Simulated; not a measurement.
## Molecular dynamics, with input and output: AlSiH4O2F (part 1 of 4)

The run: molecular dynamics of AlSiH4O2F. Method and program: RKS PBE-D4/def2-SVP.

It belongs to a series of runs on one base structure; here: dynamics from the last frame of an earlier run. Figures and captions count atoms from 1; the log counts them from 0 in places.

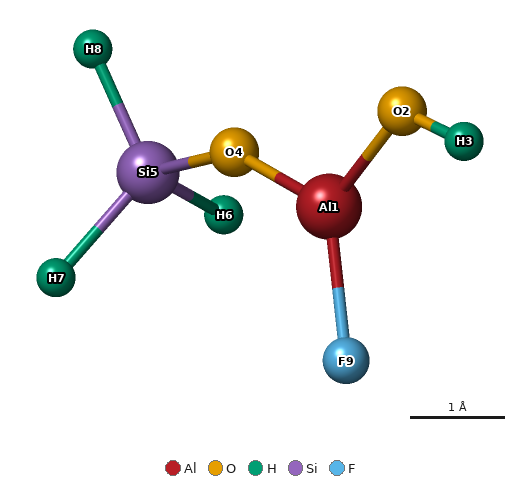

*The starting structure (ball-and-stick view, seen at a tilt; atoms are numbered from 1 in the order of the input). Sticks mark near contacts.*

Bond lengths as drawn: Al–F 1.68 Å, Al–O 1.68 to 1.69 Å, H–O 0.99 Å, H–Si 1.47 to 1.53 Å and O–Si 1.68 Å.

**The input**
```yaml
crystal:
  periodic: [false, false, false]
  atoms:
    - { symbol: Al, position_ang: [0.04833, 0.190163, 0.238198] }
    - { symbol: O, position_ang: [-0.224117, 0.435293, 1.883204] }
    - { symbol: H, position_ang: [-0.851692, 1.115705, 2.228073] }
    - { symbol: O, position_ang: [1.007601, -1.062323, -0.333925] }
    - { symbol: Si, position_ang: [1.616188, -2.00226, -1.582831] }
    - { symbol: H, position_ang: [0.543244, -2.769697, -2.339891] }
    - { symbol: H, position_ang: [2.248559, -1.036693, -2.583243] }
    - { symbol: H, position_ang: [2.532006, -2.959799, -0.936145] }
    - { symbol: F, position_ang: [-0.586484, 1.331424, -0.811929] }
basis:
  gaussian: { orbitals: def2-SVP }
hamiltonian:
  xc: pbe
  dispersion: d4
md:
  timestep: 0.5
  n_steps: 250
  ensemble: nve
  temperature: 500.0
  initial_velocities: maxwell_boltzmann
  seed: 575216
```

Launched with:
```bash
dft run input.yaml --threads 2 --pin off --max-ram 3072MiB --backend cpu --events-out ev --progress --plain --runs-dir out
```

**The program's output**
```
Engine: dft, x86_64-unknown-linux-gnu
Functional definition: PBE
  parameter kappa = 0.804
  parameter beta = 0.06672455060314922
  exchange = pbe_x(kappa = kappa, mu = beta*pi^2/3)
  correlation = pbe_c(beta = beta)
1055 factors; their error is unknown
mean field evaluation 1: about -21317.7812 eV, gradient 8.9e1 eV
mean field evaluation 2: about -21244.8565 eV, gradient 2.0e2 eV
mean field evaluation 4: about -21330.7134 eV, gradient 2.2e1 eV
mean field evaluation 8: about -21331.4506 eV, gradient 6.0e-2 eV
mean field evaluation 16: about -21331.3836 eV, gradient 6.8e-5 eV
mean field -21331.38359270 eV, -783.9138881006 hartree, gradient 6.8e-5 eV, S^2 0.000000; 0 other end points of the search recorded, 0 dependent functions left out
the calculation of the forces begins
reference -21331.38363615 eV, -783.9138896974 hartree; 28, 28 occupied and 70, 70 virtual orbitals, 1055 factors
md step     0: t =     0.00 fs  T =   500.0 K  F+E_penalty+E_count = -21331.55314714 eV  E_kin = 0.452410 eV  conserved = -21331.10073715 eV  (26 SCF iters)
these checks for a lower state are left out or cut short: starts, cluster_reference, orbital_swaps, neighbouring_geometries, increment
1055 factors; their error is unknown
mean field -21331.38139346 eV, -783.9138072801 hartree, gradient 1.3e-5 eV, S^2 0.000000; 0 other end points of the search recorded, 0 dependent functions left out
the calculation of the forces begins
reference -21331.38143687 eV, -783.9138088754 hartree; 28, 28 occupied and 70, 70 virtual orbitals, 1055 factors
md step     1: t =     0.50 fs  T =   497.5 K  F+E_penalty+E_count = -21331.55112128 eV  E_kin = 0.450182 eV  conserved = -21331.10093882 eV  (29 SCF iters, 3 dispersion substeps)
[... from here on the SCF iterations and repeated set-up lines of each step are left out, up to the last step ...]
md step     2: t =     1.00 fs  T =   485.5 K  F+E_penalty+E_count = -21331.54028506 eV  E_kin = 0.439280 eV  conserved = -21331.10100462 eV  (30 SCF iters, 3 dispersion substeps)
md step     3: t =     1.50 fs  T =   462.8 K  F+E_penalty+E_count = -21331.51960103 eV  E_kin = 0.418734 eV  conserved = -21331.10086744 eV  (30 SCF iters, 3 dispersion substeps)
md step     4: t =     2.00 fs  T =   431.7 K  F+E_penalty+E_count = -21331.49115886 eV  E_kin = 0.390599 eV  conserved = -21331.10055947 eV  (30 SCF iters, 3 dispersion substeps)
md step     5: t =     2.50 fs  T =   397.2 K  F+E_penalty+E_count = -21331.45961691 eV  E_kin = 0.359387 eV  conserved = -21331.10023018 eV  (30 SCF iters, 3 dispersion substeps)
md step     6: t =     3.00 fs  T =   364.6 K  F+E_penalty+E_count = -21331.42993691 eV  E_kin = 0.329877 eV  conserved = -21331.10005978 eV  (30 SCF iters, 3 dispersion substeps)
md step     7: t =     3.50 fs  T =   336.7 K  F+E_penalty+E_count = -21331.40472633 eV  E_kin = 0.304608 eV  conserved = -21331.10011817 eV  (30 SCF iters, 3 dispersion substeps)
md step     8: t =     4.00 fs  T =   312.7 K  F+E_penalty+E_count = -21331.38321516 eV  E_kin = 0.282908 eV  conserved = -21331.10030763 eV  (29 SCF iters, 3 dispersion substeps)
md step     9: t =     4.50 fs  T =   289.8 K  F+E_penalty+E_count = -21331.36266377 eV  E_kin = 0.262207 eV  conserved = -21331.10045629 eV  (29 SCF iters, 3 dispersion substeps)
md step    10: t =     5.00 fs  T =   265.7 K  F+E_penalty+E_count = -21331.34090495 eV  E_kin = 0.240452 eV  conserved = -21331.10045250 eV  (28 SCF iters, 3 dispersion substeps)
md step    11: t =     5.50 fs  T =   240.7 K  F+E_penalty+E_count = -21331.31805324 eV  E_kin = 0.217754 eV  conserved = -21331.10029945 eV  (29 SCF iters, 3 dispersion substeps)
md step    12: t =     6.00 fs  T =   217.1 K  F+E_penalty+E_count = -21331.29650810 eV  E_kin = 0.196427 eV  conserved = -21331.10008088 eV  (29 SCF iters, 3 dispersion substeps)
md step    13: t =     6.50 fs  T =   198.7 K  F+E_penalty+E_count = -21331.27971254 eV  E_kin = 0.179818 eV  conserved = -21331.09989435 eV  (29 SCF iters, 3 dispersion substeps)
md step    14: t =     7.00 fs  T =   188.8 K  F+E_penalty+E_count = -21331.27061362 eV  E_kin = 0.170800 eV  conserved = -21331.09981352 eV  (28 SCF iters, 3 dispersion substeps)
md step    15: t =     7.50 fs  T =   188.6 K  F+E_penalty+E_count = -21331.27048118 eV  E_kin = 0.170610 eV  conserved = -21331.09987092 eV  (29 SCF iters, 3 dispersion substeps)
md step    16: t =     8.00 fs  T =   197.1 K  F+E_penalty+E_count = -21331.27837534 eV  E_kin = 0.178319 eV  conserved = -21331.10005586 eV  (29 SCF iters, 3 dispersion substeps)
md step    17: t =     8.50 fs  T =   211.1 K  F+E_penalty+E_count = -21331.29133637 eV  E_kin = 0.191023 eV  conserved = -21331.10031313 eV  (28 SCF iters, 3 dispersion substeps)
md step    18: t =     9.00 fs  T =   226.3 K  F+E_penalty+E_count = -21331.30531169 eV  E_kin = 0.204768 eV  conserved = -21331.10054373 eV  (29 SCF iters, 3 dispersion substeps)
md step    19: t =     9.50 fs  T =   238.8 K  F+E_penalty+E_count = -21331.31672753 eV  E_kin = 0.216093 eV  conserved = -21331.10063474 eV  (29 SCF iters, 3 dispersion substeps)
md step    20: t =    10.00 fs  T =   247.3 K  F+E_penalty+E_count = -21331.32423823 eV  E_kin = 0.223721 eV  conserved = -21331.10051702 eV  (29 SCF iters, 3 dispersion substeps)
md step    21: t =    10.50 fs  T =   253.6 K  F+E_penalty+E_count = -21331.32971168 eV  E_kin = 0.229472 eV  conserved = -21331.10023921 eV  (29 SCF iters, 3 dispersion substeps)
md step    22: t =    11.00 fs  T =   262.4 K  F+E_penalty+E_count = -21331.33739425 eV  E_kin = 0.237415 eV  conserved = -21331.09997920 eV  (28 SCF iters, 3 dispersion substeps)
md step    23: t =    11.50 fs  T =   277.7 K  F+E_penalty+E_count = -21331.35119860 eV  E_kin = 0.251266 eV  conserved = -21331.09993213 eV  (29 SCF iters, 3 dispersion substeps)
md step    24: t =    12.00 fs  T =   300.3 K  F+E_penalty+E_count = -21331.37181924 eV  E_kin = 0.271675 eV  conserved = -21331.10014459 eV  (29 SCF iters, 3 dispersion substeps)
md step    25: t =    12.50 fs  T =   326.7 K  F+E_penalty+E_count = -21331.39603682 eV  E_kin = 0.295563 eV  conserved = -21331.10047358 eV  (29 SCF iters, 3 dispersion substeps)
md step    26: t =    13.00 fs  T =   351.6 K  F+E_penalty+E_count = -21331.41881354 eV  E_kin = 0.318099 eV  conserved = -21331.10071453 eV  (29 SCF iters, 3 dispersion substeps)
md step    27: t =    13.50 fs  T =   370.9 K  F+E_penalty+E_count = -21331.43635538 eV  E_kin = 0.335598 eV  conserved = -21331.10075720 eV  (29 SCF iters, 3 dispersion substeps)
md step    28: t =    14.00 fs  T =   383.8 K  F+E_penalty+E_count = -21331.44785806 eV  E_kin = 0.347231 eV  conserved = -21331.10062696 eV  (29 SCF iters, 3 dispersion substeps)
md step    29: t =    14.50 fs  T =   392.1 K  F+E_penalty+E_count = -21331.45520568 eV  E_kin = 0.354775 eV  conserved = -21331.10043030 eV  (29 SCF iters, 3 dispersion substeps)
md step    30: t =    15.00 fs  T =   399.1 K  F+E_penalty+E_count = -21331.46138494 eV  E_kin = 0.361107 eV  conserved = -21331.10027799 eV  (29 SCF iters, 3 dispersion substeps)
md step    31: t =    15.50 fs  T =   407.3 K  F+E_penalty+E_count = -21331.46874755 eV  E_kin = 0.368505 eV  conserved = -21331.10024296 eV  (29 SCF iters, 3 dispersion substeps)
md step    32: t =    16.00 fs  T =   417.2 K  F+E_penalty+E_count = -21331.47782773 eV  E_kin = 0.377481 eV  conserved = -21331.10034709 eV  (29 SCF iters, 3 dispersion substeps)
md step    33: t =    16.50 fs  T =   427.1 K  F+E_penalty+E_count = -21331.48696741 eV  E_kin = 0.386405 eV  conserved = -21331.10056291 eV  (29 SCF iters, 3 dispersion substeps)
md step    34: t =    17.00 fs  T =   433.2 K  F+E_penalty+E_count = -21331.49276803 eV  E_kin = 0.391953 eV  conserved = -21331.10081526 eV  (29 SCF iters, 3 dispersion substeps)
md step    35: t =    17.50 fs  T =   431.4 K  F+E_penalty+E_count = -21331.49131280 eV  E_kin = 0.390321 eV  conserved = -21331.10099205 eV  (29 SCF iters, 3 dispersion substeps)
md step    36: t =    18.00 fs  T =   418.8 K  F+E_penalty+E_count = -21331.47993865 eV  E_kin = 0.378956 eV  conserved = -21331.10098290 eV  (28 SCF iters, 3 dispersion substeps)
md step    37: t =    18.50 fs  T =   395.9 K  F+E_penalty+E_count = -21331.45893143 eV  E_kin = 0.358189 eV  conserved = -21331.10074257 eV  (27 SCF iters, 3 dispersion substeps)
md step    38: t =    19.00 fs  T =   366.6 K  F+E_penalty+E_count = -21331.43210496 eV  E_kin = 0.331743 eV  conserved = -21331.10036197 eV  (28 SCF iters, 3 dispersion substeps)
md step    39: t =    19.50 fs  T =   337.4 K  F+E_penalty+E_count = -21331.40533513 eV  E_kin = 0.305289 eV  conserved = -21331.10004619 eV  (29 SCF iters, 3 dispersion substeps)
md step    40: t =    20.00 fs  T =   313.3 K  F+E_penalty+E_count = -21331.38345026 eV  E_kin = 0.283475 eV  conserved = -21331.09997541 eV  (29 SCF iters, 3 dispersion substeps)
md step    41: t =    20.50 fs  T =   295.5 K  F+E_penalty+E_count = -21331.36755882 eV  E_kin = 0.267406 eV  conserved = -21331.10015323 eV  (29 SCF iters, 3 dispersion substeps)
md step    42: t =    21.00 fs  T =   281.3 K  F+E_penalty+E_count = -21331.35498103 eV  E_kin = 0.254571 eV  conserved = -21331.10041038 eV  (28 SCF iters, 3 dispersion substeps)
md step    43: t =    21.50 fs  T =   266.6 K  F+E_penalty+E_count = -21331.34175688 eV  E_kin = 0.241203 eV  conserved = -21331.10055361 eV  (29 SCF iters, 3 dispersion substeps)
md step    44: t =    22.00 fs  T =   248.7 K  F+E_penalty+E_count = -21331.32557452 eV  E_kin = 0.225073 eV  conserved = -21331.10050191 eV  (29 SCF iters, 3 dispersion substeps)
md step    45: t =    22.50 fs  T =   228.5 K  F+E_penalty+E_count = -21331.30708767 eV  E_kin = 0.206785 eV  conserved = -21331.10030240 eV  (29 SCF iters, 3 dispersion substeps)
md step    46: t =    23.00 fs  T =   209.1 K  F+E_penalty+E_count = -21331.28928911 eV  E_kin = 0.189225 eV  conserved = -21331.10006389 eV  (29 SCF iters, 3 dispersion substeps)
md step    47: t =    23.50 fs  T =   194.5 K  F+E_penalty+E_count = -21331.27586342 eV  E_kin = 0.175974 eV  conserved = -21331.09988963 eV  (29 SCF iters, 3 dispersion substeps)
md step    48: t =    24.00 fs  T =   187.6 K  F+E_penalty+E_count = -21331.26954990 eV  E_kin = 0.169707 eV  conserved = -21331.09984337 eV  (29 SCF iters, 3 dispersion substeps)
md step    49: t =    24.50 fs  T =   189.2 K  F+E_penalty+E_count = -21331.27109087 eV  E_kin = 0.171149 eV  conserved = -21331.09994220 eV  (29 SCF iters, 3 dispersion substeps)
md step    50: t =    25.00 fs  T =   197.6 K  F+E_penalty+E_count = -21331.27894464 eV  E_kin = 0.178788 eV  conserved = -21331.10015639 eV  (29 SCF iters, 3 dispersion substeps)
md step    51: t =    25.50 fs  T =   209.3 K  F+E_penalty+E_count = -21331.28978413 eV  E_kin = 0.189375 eV  conserved = -21331.10040934 eV  (29 SCF iters, 3 dispersion substeps)
md step    52: t =    26.00 fs  T =   220.1 K  F+E_penalty+E_count = -21331.29973640 eV  E_kin = 0.199146 eV  conserved = -21331.10059067 eV  (29 SCF iters, 3 dispersion substeps)
md step    53: t =    26.50 fs  T =   227.1 K  F+E_penalty+E_count = -21331.30611464 eV  E_kin = 0.205518 eV  conserved = -21331.10059640 eV  (29 SCF iters, 3 dispersion substeps)
md step    54: t =    27.00 fs  T =   230.5 K  F+E_penalty+E_count = -21331.30897808 eV  E_kin = 0.208579 eV  conserved = -21331.10039931 eV  (29 SCF iters, 3 dispersion substeps)
md step    55: t =    27.50 fs  T =   233.6 K  F+E_penalty+E_count = -21331.31146137 eV  E_kin = 0.211359 eV  conserved = -21331.10010249 eV  (29 SCF iters, 3 dispersion substeps)
md step    56: t =    28.00 fs  T =   241.2 K  F+E_penalty+E_count = -21331.31812770 eV  E_kin = 0.218222 eV  conserved = -21331.09990539 eV  (27 SCF iters, 3 dispersion substeps)
md step    57: t =    28.50 fs  T =   256.4 K  F+E_penalty+E_count = -21331.33197122 eV  E_kin = 0.232014 eV  conserved = -21331.09995691 eV  (28 SCF iters, 3 dispersion substeps)
md step    58: t =    29.00 fs  T =   278.5 K  F+E_penalty+E_count = -21331.35220809 eV  E_kin = 0.251978 eV  conserved = -21331.10023007 eV  (29 SCF iters, 3 dispersion substeps)
md step    59: t =    29.50 fs  T =   303.0 K  F+E_penalty+E_count = -21331.37467715 eV  E_kin = 0.274129 eV  conserved = -21331.10054841 eV  (29 SCF iters, 3 dispersion substeps)
md step    60: t =    30.00 fs  T =   324.6 K  F+E_penalty+E_count = -21331.39445487 eV  E_kin = 0.293717 eV  conserved = -21331.10073773 eV  (28 SCF iters, 3 dispersion substeps)
md step    61: t =    30.50 fs  T =   340.2 K  F+E_penalty+E_count = -21331.40851361 eV  E_kin = 0.307775 eV  conserved = -21331.10073817 eV  (29 SCF iters, 3 dispersion substeps)
md step    62: t =    31.00 fs  T =   349.4 K  F+E_penalty+E_count = -21331.41671903 eV  E_kin = 0.316116 eV  conserved = -21331.10060324 eV  (29 SCF iters, 3 dispersion substeps)
md step    63: t =    31.50 fs  T =   354.4 K  F+E_penalty+E_count = -21331.42109338 eV  E_kin = 0.320661 eV  conserved = -21331.10043237 eV  (29 SCF iters, 3 dispersion substeps)
md step    64: t =    32.00 fs  T =   358.1 K  F+E_penalty+E_count = -21331.42429371 eV  E_kin = 0.323981 eV  conserved = -21331.10031283 eV  (29 SCF iters, 3 dispersion substeps)
md step    65: t =    32.50 fs  T =   362.4 K  F+E_penalty+E_count = -21331.42821479 eV  E_kin = 0.327921 eV  conserved = -21331.10029343 eV  (28 SCF iters, 3 dispersion substeps)
md step    66: t =    33.00 fs  T =   367.8 K  F+E_penalty+E_count = -21331.43316922 eV  E_kin = 0.332786 eV  conserved = -21331.10038315 eV  (29 SCF iters, 3 dispersion substeps)
md step    67: t =    33.50 fs  T =   372.7 K  F+E_penalty+E_count = -21331.43773866 eV  E_kin = 0.337188 eV  conserved = -21331.10055075 eV  (29 SCF iters, 3 dispersion substeps)
md step    68: t =    34.00 fs  T =   374.2 K  F+E_penalty+E_count = -21331.43928399 eV  E_kin = 0.338557 eV  conserved = -21331.10072719 eV  (29 SCF iters, 3 dispersion substeps)
md step    69: t =    34.50 fs  T =   369.4 K  F+E_penalty+E_count = -21331.43505138 eV  E_kin = 0.334232 eV  conserved = -21331.10081968 eV  (29 SCF iters, 3 dispersion substeps)
md step    70: t =    35.00 fs  T =   356.9 K  F+E_penalty+E_count = -21331.42364034 eV  E_kin = 0.322895 eV  conserved = -21331.10074505 eV  (29 SCF iters, 3 dispersion substeps)
md step    71: t =    35.50 fs  T =   337.9 K  F+E_penalty+E_count = -21331.40625523 eV  E_kin = 0.305765 eV  conserved = -21331.10049016 eV  (29 SCF iters, 3 dispersion substeps)
md step    72: t =    36.00 fs  T =   316.8 K  F+E_penalty+E_count = -21331.38683416 eV  E_kin = 0.286677 eV  conserved = -21331.10015716 eV  (29 SCF iters, 3 dispersion substeps)
md step    73: t =    36.50 fs  T =   299.0 K  F+E_penalty+E_count = -21331.37044739 eV  E_kin = 0.270519 eV  conserved = -21331.09992851 eV  (29 SCF iters, 3 dispersion substeps)
md step    74: t =    37.00 fs  T =   288.0 K  F+E_penalty+E_count = -21331.36056903 eV  E_kin = 0.260631 eV  conserved = -21331.09993784 eV  (29 SCF iters, 3 dispersion substeps)
md step    75: t =    37.50 fs  T =   284.0 K  F+E_penalty+E_count = -21331.35710548 eV  E_kin = 0.256947 eV  conserved = -21331.10015812 eV  (28 SCF iters, 3 dispersion substeps)
md step    76: t =    38.00 fs  T =   283.3 K  F+E_penalty+E_count = -21331.35677999 eV  E_kin = 0.256352 eV  conserved = -21331.10042775 eV  (31 SCF iters, 3 dispersion substeps)
md step    77: t =    38.50 fs  T =   281.8 K  F+E_penalty+E_count = -21331.35552251 eV  E_kin = 0.254941 eV  conserved = -21331.10058142 eV  (30 SCF iters, 3 dispersion substeps)
md step    78: t =    39.00 fs  T =   276.7 K  F+E_penalty+E_count = -21331.35096050 eV  E_kin = 0.250404 eV  conserved = -21331.10055696 eV  (30 SCF iters, 3 dispersion substeps)
md step    79: t =    39.50 fs  T =   268.6 K  F+E_penalty+E_count = -21331.34343141 eV  E_kin = 0.243032 eV  conserved = -21331.10039906 eV  (30 SCF iters, 3 dispersion substeps)
md step    80: t =    40.00 fs  T =   259.9 K  F+E_penalty+E_count = -21331.33537460 eV  E_kin = 0.235175 eV  conserved = -21331.10019991 eV  (30 SCF iters, 3 dispersion substeps)
md step    81: t =    40.50 fs  T =   254.1 K  F+E_penalty+E_count = -21331.32991865 eV  E_kin = 0.229872 eV  conserved = -21331.10004621 eV  (30 SCF iters, 3 dispersion substeps)
```

Timing: the PBE-D4/def2-SVP dynamics run behind this (9 atoms in its input) needed 2.4 min (wall time) on 2 threads of AMD EPYC 9R45 (Zen 5), with a peak memory of 0.15 GiB. The host was shared with other jobs. The program was a development build.
